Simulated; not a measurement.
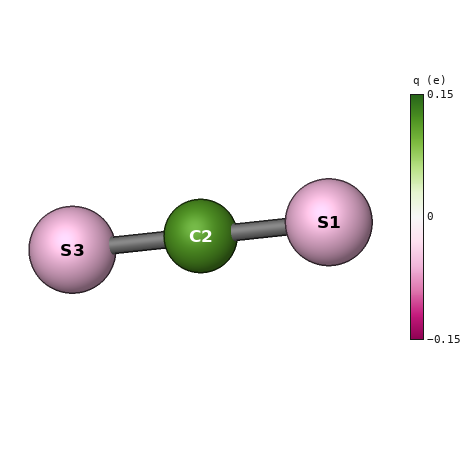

Atoms are coloured by their Mulliken charges. The geometry was computed by an optimisation with PBE0-D4/def2-TZVP. No frequency run is at hand to confirm it as a minimum. Method: RKS PBE0-D4/def2-TZVP.

List the Mulliken charges.

```json
{"atom": "S1", "value (e)": "−0.06"}
{"atom": "C2", "value (e)": "0.12"}
{"atom": "S3", "value (e)": "−0.06"}
```

Mulliken values depend strongly on the basis set and can even reverse the polarity of a bond.

Cost: the PBE0-D4/def2-TZVP relaxation behind this (3 atoms in its input) took 2.9 s of wall time on 4 threads of Intel Xeon at 2.6 GHz. The host was shared with other jobs. The program was a development build.
